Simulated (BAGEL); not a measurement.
**B2H2F4 ((F2B-mu-H)2): B3LYP/cc-pVDZ (density fitting with qzvpp-jkfit)**

What is the energy change on altering one bond length of B2H2F4 ((F2B-mu-H)2) at B3LYP/cc-pVDZ (density fitting with qzvpp-jkfit)? 

The calculation is run with BAGEL 1.2.2.

1 further run of the same task is left out (set aside as unsound or not needed). Runs told in other sessions of the task aren't counted.

## Step 1: The system as given

The species is B2H2F4 (8 atoms), meant as a singlet with charge 0. Geometry: relaxed at GFN1-xTB.

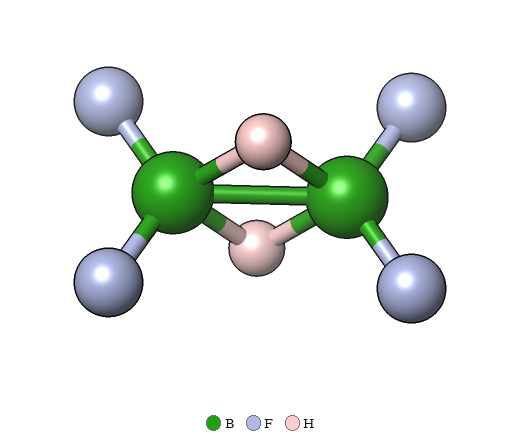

Viewed from a chosen angle; boron green, fluorine light blue, hydrogen pink.

## Step 2: A single-point energy at B3LYP/cc-pVDZ (density fitting with qzvpp-jkfit)

Contents of job.json:

```json
{ "bagel" : [

{
  "title" : "molecule",
  "basis" : "cc-pvdz.json",
  "df_basis" : "qzvpp-jkfit",
  "angstrom" : true,
  "geometry" : [
    { "atom" : "B", "xyz" : [      -0.568270,      -0.155940,       0.702050 ] },
    { "atom" : "F", "xyz" : [      -1.297360,      -1.270580,       0.750940 ] },
    { "atom" : "F", "xyz" : [      -0.704480,       0.741470,       1.677910 ] },
    { "atom" : "H", "xyz" : [       0.738370,      -0.454110,       0.513320 ] },
    { "atom" : "B", "xyz" : [       0.568480,       0.156040,      -0.702050 ] },
    { "atom" : "F", "xyz" : [       0.704650,      -0.741350,      -1.677960 ] },
    { "atom" : "F", "xyz" : [       1.297430,       1.270510,      -0.751080 ] },
    { "atom" : "H", "xyz" : [      -0.738820,       0.453960,      -0.513130 ] }
  ]
},

{ "title" : "ks", "xc_func" : "b3lyp" },

{ "title" : "print", "file" : "orbitals.molden", "orbitals" : true }

]}
```

The basis set cc-pVDZ is read from a file made from the Basis Set Exchange's data (not shown).

Command:

```
$ BAGEL_NUM_THREADS=1 BAGEL job.json > job.out
```

The program printed:

```text
* using 1 threads per process

  ===============================================================
  ===============================================================

  *** Geometry ***

  { "atom" : "B", "xyz" : [     -1.073875,     -0.294684,      1.326682 ] },
  { "atom" : "F", "xyz" : [     -2.451655,     -2.401048,      1.419071 ] },
  { "atom" : "F", "xyz" : [     -1.331274,      1.401175,      3.170790 ] },
  { "atom" : "H", "xyz" : [      1.395317,     -0.858144,      0.970034 ] },
  { "atom" : "B", "xyz" : [      1.074272,      0.294873,     -1.326682 ] },
  { "atom" : "F", "xyz" : [      1.331596,     -1.400948,     -3.170885 ] },
  { "atom" : "F", "xyz" : [      2.451787,      2.400916,     -1.419335 ] },
  { "atom" : "H", "xyz" : [     -1.396167,      0.857860,     -0.969675 ] },

  Number of auxiliary basis functions:      494

  Since a DF basis is specified, we compute 2- and 3-index integrals:
    o Being stored without compression. Storage requirement is 0.035 GB

  Number of basis functions:       94
  Number of electrons      :       48

    * METHOD: MOLECULE                             0.27

  *** Kohn-Sham DFT ***

    * Removing 16096 points whose weight is below 1.00e-10
    * Grid points: 103152

  === Nuclear Repulsion ===
   224.5177269072

       - DIIS with orbital gradients will be used.

  === KS iteration (b3lyp / cc-pvdz.json) ===
      0       -419.62151466          0.10034256           0.44
      1       -400.10477937          0.17860599           0.43
      2       -426.25786908          0.09760889           0.43
      3       -447.42792425          0.06652327           0.43
      4       -449.09305868          0.04417008           0.42
      5       -449.34271815          0.04259826           0.42
      6       -450.16463182          0.02135664           0.42
      7       -450.47919247          0.00517590           0.43
      8       -450.49245234          0.00231749           0.42
      9       -450.49748656          0.00036798           0.43
     10       -450.49759804          0.00005904           0.41
     11       -450.49759953          0.00002645           0.41
     12       -450.49760006          0.00000961           0.42
     13       -450.49760014          0.00000147           0.42
     14       -450.49760014          0.00000107           0.42
     15       -450.49760014          0.00000020           0.42
     16       -450.49760014          0.00000010           0.42
     17       -450.49760014          0.00000001           0.41
     18       -450.49760014          0.00000001           0.42
    * SCF iteration converged.

    * Permanent dipole moment:
           (   -0.000715,    -0.000386,     0.000337) a.u.

    * METHOD: KS                                   8.70

    * METHOD: PRINT                                0.02

  ===============================================================
```

Wall time 9.3 s (1 thread of Arm Neoverse V1, shared host); peak memory 0.46 GiB.

## Step 3: The distorted shape at the same level

Contents of calc.json:

```json
{ "bagel": [

{
  "title": "molecule",
  "basis": "cc-pvdz.json",
  "df_basis": "qzvpp-jkfit",
  "angstrom": true,
  "geometry": [
    { "atom": "B", "xyz": [      -1.443002,      -1.493292,       0.760885 ] },
    { "atom": "F", "xyz": [      -2.172092,      -2.607932,       0.809775 ] },
    { "atom": "F", "xyz": [      -1.579212,      -0.595882,       1.736745 ] },
    { "atom": "H", "xyz": [      -0.136362,      -1.791462,       0.572155 ] },
    { "atom": "B", "xyz": [      -0.306252,      -1.181312,      -0.643215 ] },
    { "atom": "F", "xyz": [      -0.170082,      -2.078702,      -1.619125 ] },
    { "atom": "F", "xyz": [       1.297430,       1.270510,      -0.751080 ] },
    { "atom": "H", "xyz": [      -1.613552,      -0.883392,      -0.454295 ] }
  ]
},

{ "title": "ks", "xc_func": "b3lyp" },

{ "title": "print", "file": "orbitals.molden", "orbitals": true }

]}
```

The basis set cc-pVDZ is read from a file made from the Basis Set Exchange's data (not shown).

Command:

```
$ BAGEL_NUM_THREADS=1 BAGEL calc.json > calc.out
```

The program printed:

```text
* using 1 threads per process

  ===============================================================
  ===============================================================

  *** Geometry ***

  { "atom" : "B", "xyz" : [     -2.726879,     -2.821913,      1.437864 ] },
  { "atom" : "F", "xyz" : [     -4.104659,     -4.928277,      1.530253 ] },
  { "atom" : "F", "xyz" : [     -2.984278,     -1.126054,      3.281972 ] },
  { "atom" : "H", "xyz" : [     -0.257687,     -3.385373,      1.081216 ] },
  { "atom" : "B", "xyz" : [     -0.578732,     -2.232356,     -1.215500 ] },
  { "atom" : "F", "xyz" : [     -0.321408,     -3.928177,     -3.059703 ] },
  { "atom" : "F", "xyz" : [      2.451787,      2.400916,     -1.419335 ] },
  { "atom" : "H", "xyz" : [     -3.049171,     -1.669369,     -0.858493 ] },

  Number of auxiliary basis functions:      494

  Since a DF basis is specified, we compute 2- and 3-index integrals:
    o Being stored without compression. Storage requirement is 0.035 GB

  Number of basis functions:       94
  Number of electrons      :       48

    * METHOD: MOLECULE                             0.26

  *** Kohn-Sham DFT ***

    * Removing 14548 points whose weight is below 1.00e-10
    * Grid points: 104700

  === Nuclear Repulsion ===
   196.5451747835

       - DIIS with orbital gradients will be used.

  === KS iteration (b3lyp / cc-pvdz.json) ===
      0       -417.57862221          0.10257430           0.45
      1       -369.35715051          0.16250375           0.44
      2       -271.84510561          0.24761650           0.44
      3       -434.08681753          0.09380664           0.43
      4       -433.04393643          0.06858655           0.44
      5       -444.18946182          0.07100153           0.44
      6       -449.24929432          0.02783516           0.43
      7       -446.16043762          0.06370051           0.44
      8       -450.03096537          0.01203196           0.44
      9       -450.13015279          0.01220857           0.43
[... 19 lines of this table left out ...]
     29       -450.25325722          0.00000001           0.44
     30       -450.25325722          0.00000001           0.44
     31       -450.25325722          0.00000002           0.44
     32       -450.25325722          0.00000001           0.43
    * SCF iteration converged.

    * Permanent dipole moment:
           (    1.154142,     1.606576,    -0.235842) a.u.

    * METHOD: KS                                  15.10

    * METHOD: PRINT                                0.02

  ===============================================================
```

Wall time 16 s (1 thread of Arm Neoverse V1, shared host); peak memory 0.47 GiB.

## Step 4: What came out

At B3LYP/cc-pVDZ (density fitting with qzvpp-jkfit):

```
                                                         quantity          value
                                        first shape: total energy  -450.49760 Eh
                                       first shape: dipole moment         0.00 D
                                         first shape: HOMO energy       -9.98 eV
                                         first shape: LUMO energy        0.33 eV
                                       first shape: HOMO–LUMO gap       10.31 eV
                                    distorted shape: total energy  -450.25326 Eh
                                   distorted shape: dipole moment         5.06 D
                                     distorted shape: HOMO energy       -7.63 eV
                                     distorted shape: LUMO energy       -5.15 eV
                                   distorted shape: HOMO–LUMO gap        2.48 eV
energy change with the B5–F7 bond stretched from 1.333 to 2.932 Å       6.649 eV
```

In words: With the B5–F7 bond stretched from 1.333 to 2.932 Å the energy rises by 6.65 eV (153 kcal/mol). The first shape isn't relaxed at this level, so the change isn't measured from a minimum. A restricted reference can't describe the breaking bond well at this length.
